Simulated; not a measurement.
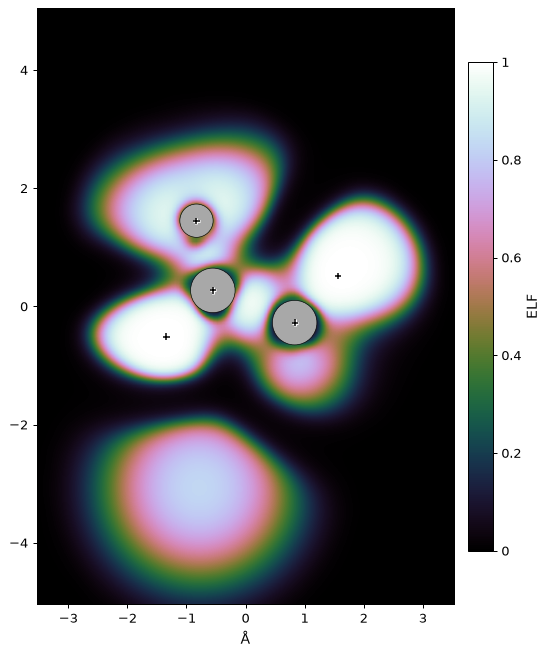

The ELF on a plane through atoms (crosses mark nuclei in the plane; grey discs cover the cores).

Theory: RKS PBE0-D4/def2-TZVPPD.

Candidates:
A. Cl···C2H4O (charge −1)
B. HCN
C. PH3···AsH3

**Which candidate gave the map?**

Candidate A: Cl···C2H4O on the plane of atoms O4, C3 and H8, which holds C, O and H. C–O (1.21 Å): the ELF peaks at about 0.85 between the atoms; a multiple bond. C–C (1.49 Å): the ELF peaks at about 0.95 between the atoms, as expected for a shared electron pair.

Timing: 3 timed runs behind this (PBE0-D4/def2-TZVPPD; inputs of 3 to 8 atoms) needed 0.3 to 1.9 s of wall time each, on 4 threads of Arm Neoverse V1. The hosts were shared with other jobs. The program was a development build.
